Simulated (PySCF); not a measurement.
**Atomic calculation for Ru²⁺**

- system: Ru²⁺, configuration 1s2 2s2 2p6 3s2 3p6 3d10 4s2 4p6 4d6, multiplicity 5.
- method: unrestricted PBE0, aug-cc-pVTZ-PP with ECP28, scalar-relativistic core potential (PySCF)

## Summary

- outcome: converged
- total energy (valence electrons, under a core potential): −93.593718 hartree
- ⟨S²⟩: 6.001
- ⟨L²⟩: 6.02
- SCF iterations: 7
- hardware: 1 CPU thread, shared host
- CPU time: 1.8 s (integrals apart)

## Input file
```python
from pyscf import gto, scf, dft, mp, cc
mol = gto.M(atom="Ru 0 0 0", charge=2, spin=4, symmetry="D2h",
            basis="aug-cc-pVTZ-PP",
            ecp="aug-cc-pVTZ-PP")
mf = dft.UKS(mol, xc="PBE0")
mf.irrep_nelec = {'Ag': (3, 1), 'B1g': (1, 1), 'B2g': (1, 0), 'B3g': (1, 0), 'B1u': (1, 1), 'B2u': (1, 1), 'B3u': (1, 1)}
mf.kernel()
```

The script is an equivalent of what the driver set up; the driver started from orbitals of its own, so the log can be shorter than this script's would be, and it computed the properties (radii, ⟨L²⟩, response) afterwards. It held the occupations shell by shell, which the script's counts by irreducible representation don't always enforce.

## Log (extracts)
```
damping factor = 0
level_shift factor = 0
DIIS = <class 'pyscf.scf.diis.CDIIS'>
diis_start_cycle = 1
diis_space = 10
diis_damp = 0
SCF conv_tol = 1e-09
SCF conv_tol_grad = None
number electrons alpha = 9  beta = 5
XC functionals = PBE0
    C. Adamo and V. Barone.,  J. Chem. Phys. 110, 6158 (1999)
    M. Ernzerhof and G. E. Scuseria.,  J. Chem. Phys. 110, 5029 (1999)
cycle= 1 E= -93.5935848549837  delta_E= -0.00467  |g|= 0.0203  |ddm|= 0.465
cycle= 2 E= -93.5936957492548  delta_E= -0.000111  |g|= 0.00867  |ddm|= 0.0772
cycle= 3 E= -93.5937161196656  delta_E= -2.04e-05  |g|= 0.00227  |ddm|= 0.0489
cycle= 4 E= -93.5937178857776  delta_E= -1.77e-06  |g|= 0.000267  |ddm|= 0.012
cycle= 5 E= -93.5937179658857  delta_E= -8.01e-08  |g|= 3.3e-05  |ddm|= 0.00147
cycle= 6 E= -93.5937179684799  delta_E= -2.59e-09  |g|= 3.35e-06  |ddm|= 0.000256
cycle= 7 E= -93.5937179684935  delta_E= -1.36e-11  |g|= 1.39e-07  |ddm|= 1.51e-05
converged SCF energy = -93.5937179684935  <S^2> = 6.0013002  2S+1 = 5.00052
```

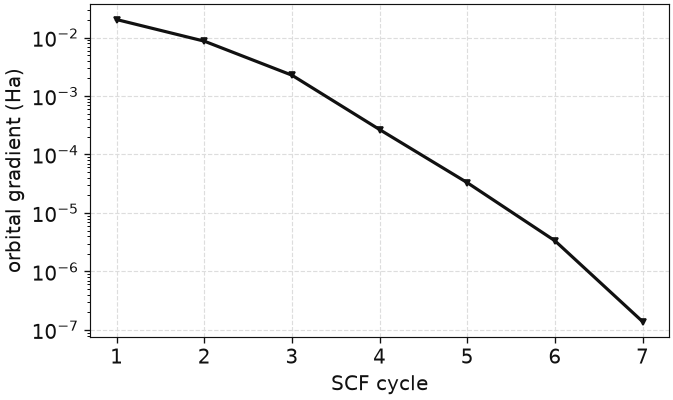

**Figure 1.** Convergence: orbital gradient against the SCF cycle. The residual falls at every step. It goes from 0.020 to 1.4×10⁻⁷ in 7 steps.

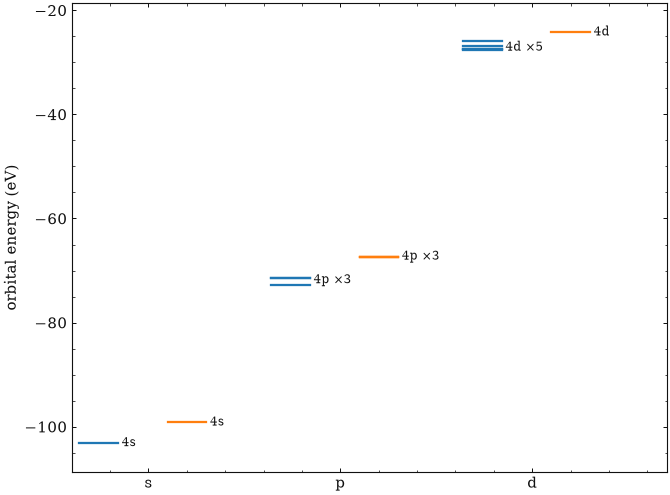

**Figure 2.** Orbital energies of the mean field, from the top down to −103.1 eV, by angular momentum, α spin at the left of each column and β at the right; ×n counts the orbitals under one label. The highest filled orbital is 4d β at −24.2 eV, the lowest empty one d β at −20.3 eV.
